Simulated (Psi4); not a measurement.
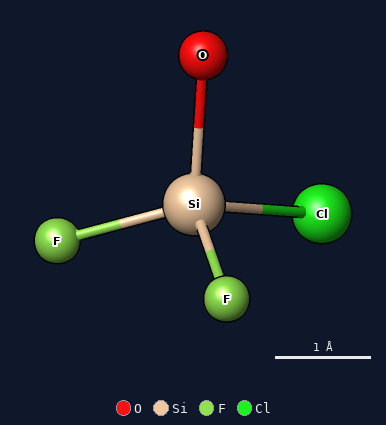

**Figure 1.** The structure as given in the input (ball-and-stick view, seen at a tilt).

## Single-point calculation of SiClOF2 (part 1 of 2)

The run: single-point calculation of SiClOF2, multiplicity 4. Method and program: MP3/def2-SVP, UHF (Psi4 1.11).

The geometry is that of the parent species in another charge or spin state. The geometry comes from this level: PBE0-D4/def2-TZVP.

**Input (calc.dat)**
```
memory 2.2 GB

molecule {
  0 4
  O     -0.173100     0.048700     1.622400
  Si     0.071000    -0.092200     0.005600
  F     -0.374600    -1.493300    -0.542700
  F      1.581700     0.074400    -0.383900
  Cl    -1.055100     1.388700    -0.742800
  symmetry c1
}

set globals {
  basis           def2-SVP
  reference       uhf
  puream          true
  e_convergence   1e-09
  d_convergence   1e-08
  scf_type        pk
  num_frozen_docc 13
  maxiter         100
  mp_type         conv
}

energy("mp3")
print_variables()
```

Run on 1 thread of AMD EPYC (Zen 3), 176 GiB of memory available, shared host.

Run as:
```bash
psi4 -i calc.dat -o calc.out -n 1
```

**Output**
```
Psi4 1.11 release

   => Loading Basis Set <=

    Name: DEF2-SVP
    Role: ORBITAL
    Keyword: BASIS

         ---------------------------------------------------------
                                   SCF
                              UHF Reference
                        1 Threads,   2098 MiB Core
         ---------------------------------------------------------

  ==> Geometry <==

    Molecular point group: c1
    Full point group: C1

    Geometry (in Angstrom), charge = 0, multiplicity = 4:

       Center              X                  Y                   Z               Mass
    ------------   -----------------  -----------------  -----------------  -----------------
         O           -0.047006814124    -0.120654494153     1.771812838920    15.994914619570
         SI           0.197093185876    -0.261554494153     0.155012838920    27.976926534650
         F           -0.248506814124    -1.662654494153    -0.393287161080    18.998403162730
         F            1.707793185876    -0.094954494153    -0.234487161080    18.998403162730
         CL          -0.929006814124     1.219345505847    -0.593387161080    34.968852682000

  Running in c1 symmetry.

  Rotational constants: A =      0.13944  B =      0.08390  C =      0.08347 [cm^-1]
  Rotational constants: A =   4180.15864  B =   2515.11480  C =   2502.41948 [MHz]
  Nuclear repulsion =  309.297036644550076

  Charge       = 0
  Multiplicity = 4
  Electrons    = 57
  Nalpha       = 30
  Nbeta        = 27

  ==> Algorithm <==

  SCF Algorithm Type is PK.
  DIIS enabled.
  MOM disabled.
  Fractional occupation disabled.
  Guess Type is SAD.
  Energy threshold   = 1.00e-09
  Density threshold  = 1.00e-08
  Integral threshold = 1.00e-12

  ==> Primary Basis <==

  Basis Set: DEF2-SVP
    Blend: DEF2-SVP
    Number of shells: 34
    Number of basis functions: 78
    Number of Cartesian functions: 83
    Spherical Harmonics?: true
    Max angular momentum: 2

  ==> Integral Setup <==

  Using in-core PK algorithm.
   Calculation information:
      Number of atoms:                   5
      Number of AO shells:              34
      Number of primitives:             72
      Number of atomic orbitals:        83
      Number of basis functions:        78

      Integral cutoff                 1.00e-12
      Number of threads:                 1

  Performing in-core PK
  Using 9495642 doubles for integral storage.
  We computed 148151 shell quartets total.
  Whereas there are 177310 unique shell quartets.

  ==> DiskJK: Disk-Based J/K Matrices <==

    J tasked:                  Yes
    K tasked:                  Yes
    wK tasked:                  No
    Memory [MiB]:             1573
    Schwarz Cutoff:          1E-12

  Minimum eigenvalue in the overlap matrix is 2.2532713381E-02.
  Reciprocal condition number of the overlap matrix is 6.4243423869E-03.
    Using symmetric orthogonalization.

  ==> Pre-Iterations <==

  SCF Guess: Superposition of Atomic Densities via on-the-fly atomic UHF (no occupation information).

   -------------------------
    Irrep   Nso     Nmo
   -------------------------
     A         78      78
   -------------------------
    Total      78      78
   -------------------------

  ==> Iterations <==

                        Total Energy        Delta E     RMS |[F,P]|

   @UHF iter SAD: -1020.84282787464804   -1.02084e+03   0.00000e+00
   @UHF iter   1: -1020.96444461981594   -1.21617e-01   1.03946e-02 DIIS/ADIIS
   @UHF iter   2: -1020.76746492796383    1.96980e-01   1.53691e-02 DIIS/ADIIS
   @UHF iter   3: -1021.41073103831718   -6.43266e-01   3.52944e-03 DIIS/ADIIS
   @UHF iter   4: -1021.45418755612923   -4.34565e-02   2.17741e-03 DIIS/ADIIS
   @UHF iter   5: -1021.47137404477598   -1.71865e-02   1.36811e-03 DIIS/ADIIS
   @UHF iter   6: -1021.49258819185684   -2.12141e-02   8.40992e-04 DIIS/ADIIS
   @UHF iter   7: -1021.50740490309522   -1.48167e-02   7.61424e-04 DIIS/ADIIS
   @UHF iter   8: -1021.52147847363426   -1.40736e-02   4.51530e-04 DIIS/ADIIS
   @UHF iter   9: -1021.52778563707034   -6.30716e-03   2.98598e-04 DIIS/ADIIS
   @UHF iter  10: -1021.53127432395263   -3.48869e-03   2.22678e-04 DIIS/ADIIS
   @UHF iter  11: -1021.53237068050112   -1.09636e-03   1.23104e-04 DIIS/ADIIS
   @UHF iter  12: -1021.53263912520583   -2.68445e-04   1.34487e-04 DIIS/ADIIS
   @UHF iter  13: -1021.53303753305295   -3.98408e-04   8.48335e-05 DIIS
   @UHF iter  14: -1021.53327256536818   -2.35032e-04   4.51968e-05 DIIS
   @UHF iter  15: -1021.53337365480763   -1.01089e-04   3.14820e-05 DIIS
   @UHF iter  16: -1021.53340555279260   -3.18980e-05   2.18182e-05 DIIS
   @UHF iter  17: -1021.53341909544474   -1.35427e-05   1.44047e-05 DIIS
   @UHF iter  18: -1021.53342554867561   -6.45323e-06   7.54192e-06 DIIS
   @UHF iter  19: -1021.53342774231783   -2.19364e-06   2.98438e-06 DIIS
   @UHF iter  20: -1021.53342794516550   -2.02848e-07   1.09046e-06 DIIS
   @UHF iter  21: -1021.53342796136383   -1.61983e-08   4.94887e-07 DIIS
   @UHF iter  22: -1021.53342796577476   -4.41094e-09   2.10355e-07 DIIS
   @UHF iter  23: -1021.53342796631011   -5.35351e-10   7.72444e-08 DIIS
   @UHF iter  24: -1021.53342796645575   -1.45633e-10   2.16818e-08 DIIS
   @UHF iter  25: -1021.53342796646530   -9.54969e-12   8.12429e-09 DIIS
  Energy and wave function converged.

  ==> Post-Iterations <==

   @Spin Contamination Metric:   1.229236741E-02
   @S^2 Expected:                3.750000000E+00
   @S^2 Observed:                3.762292367E+00
   @S   Expected:                1.500000000E+00
   @S   Observed:                1.500000000E+00

    Orbital Energies [Eh]
    ---------------------

    Alpha Occupied:

       1A   -104.824262     2A    -68.904084     3A    -26.290801
       4A    -26.290732     5A    -20.904729     6A    -10.590641
       7A     -8.066414     8A     -8.062103     9A     -8.061465
      10A     -6.269557    11A     -4.380794    12A     -4.376310
      13A     -4.375245    14A     -1.665429    15A     -1.598526
      16A     -1.578790    17A     -1.148719    18A     -0.927224
      19A     -0.927186    20A     -0.918365    21A     -0.783530
      22A     -0.732289    23A     -0.700953    24A     -0.696075
      25A     -0.669445    26A     -0.646704    27A     -0.599180
      28A     -0.515379    29A     -0.508127    30A     -0.130213

    Alpha Virtual:

      31A      0.174120    32A      0.206498    33A      0.227221
      34A      0.288210    35A      0.499926    36A      0.529281
      37A      0.533739    38A      0.623375    39A      0.670521
      40A      0.730864    41A      0.788572    42A      0.868450
      43A      0.960735    44A      0.969900    45A      1.007750
      46A      1.011682    47A      1.059326    48A      1.088899
      49A      1.095195    50A      1.133574    51A      1.205831
      52A      1.230506    53A      1.232155    54A      1.279761
      55A      1.508671    56A      1.515166    57A      1.528676
      58A      1.554094    59A      1.653135    60A      1.703382
      61A      1.756236    62A      1.952018    63A      2.090122
      64A      2.599103    65A      2.600657    66A      2.768302
      67A      2.772995    68A      3.202564    69A      3.422064
      70A      3.429958    71A      3.442844    72A      3.443461
      73A      3.454823    74A      3.558426    75A      3.586687
      76A      3.690797    77A      3.928681    78A      4.019836

    Beta Occupied:

       1A   -104.822083     2A    -68.900411     3A    -26.284033
       4A    -26.283963     5A    -20.807570     6A    -10.587983
       7A     -8.061329     8A     -8.060003     9A     -8.058821
      10A     -6.262071    11A     -4.377451    12A     -4.373851
      13A     -4.372250    14A     -1.582170    15A     -1.559173
      16A     -1.312120    17A     -1.129175    18A     -0.822435
      19A     -0.755956    20A     -0.716061    21A     -0.695234
      22A     -0.670053    23A     -0.656426    24A     -0.642902
      25A     -0.583440    26A     -0.506011    27A     -0.503559

    Beta Virtual:

      28A     -0.087730    29A     -0.084633    30A      0.183619
      31A      0.244323    32A      0.259592    33A      0.304183
      34A      0.333706    35A      0.546715    36A      0.548079
      37A      0.562169    38A      0.673276    39A      0.693072
      40A      0.749147    41A      0.801349    42A      0.916227
      43A      0.972860    44A      1.001919    45A      1.048781
      46A      1.059688    47A      1.104106    48A      1.169255
      49A      1.196273    50A      1.199849    51A      1.229242
      52A      1.252676    53A      1.283814    54A      1.368621
      55A      1.526657    56A      1.527849    57A      1.535625
      58A      1.564996    59A      1.663801    60A      1.723800
      61A      1.766843    62A      1.969027    63A      2.105048
      64A      2.841511    65A      2.842520    66A      2.900295
      67A      2.908044    68A      3.296570    69A      3.425998
      70A      3.433012    71A      3.447801    72A      3.449309
      73A      3.465546    74A      3.567515    75A      3.599176
      76A      3.699204    77A      3.938943    78A      4.028776

    Final Occupation by Irrep:
              A
    DOCC [    27 ]
    SOCC [     3 ]
    NA   [    30 ]
    NB   [    27 ]

  @UHF Final Energy: -1021.53342796646530

   => Energetics <=

    Nuclear Repulsion Energy =            309.2970366445500758
    One-Electron Energy =               -2032.1311307382716222
    Two-Electron Energy =                 701.3006661272561360
    Total Energy =                      -1021.5334279664652968

  UHF NO Occupations:
  HONO-2 :   28  A 1.0000000
  HONO-1 :   29  A 1.0000000
  HONO-0 :   30  A 1.0000000
  LUNO+0 :   31  A 0.0031642
  LUNO+1 :   32  A 0.0012652
  LUNO+2 :   33  A 0.0008612
  LUNO+3 :   34  A 0.0004803

Computation Completed

Properties will be evaluated at   0.000000,   0.000000,   0.000000 [a0]

Properties computed using the SCF density matrix

 Multipole Moments:

 ------------------------------------------------------------------------------------
     Multipole            Electronic (a.u.)      Nuclear  (a.u.)        Total (a.u.)
 ------------------------------------------------------------------------------------

 L = 1.  Multiply by 2.5417464519 to convert [e a0] to [Debye]
 Dipole X            :         -0.0474848           -0.5221094           -0.5695943
 Dipole Y            :          0.0696379            0.5355367            0.6051747
 Dipole Z            :         -0.0971210            1.1473129            1.0501919
 Magnitude           :                                                    1.3392449

 ------------------------------------------------------------------------------------

	total time  =          2 seconds =       0.03 minutes
 MINTS: Wrapper to libmints.

   Calculation information:
      Number of threads:                 1
      Number of atoms:                   5
      Number of AO shells:              34
      Number of SO shells:              34
      Number of primitives:             72
      Number of atomic orbitals:        83
      Number of basis functions:        78

      Number of irreps:                  1
      Integral cutoff                 1.00e-12
      Number of functions per irrep: [  78 ]

 OEINTS: Overlap, kinetic, potential, dipole, and quadrupole integrals
         stored in file 35.

      Computing two-electron integrals...done
      Computed 4046799 non-zero two-electron integrals.
        Stored in file 33.
```

Run time: the Psi4 run behind this (5 atoms in its input) took 12 s of wall time on one thread of AMD EPYC 7R43 (Zen 3). The machine was shared with other jobs, which can slow a run.
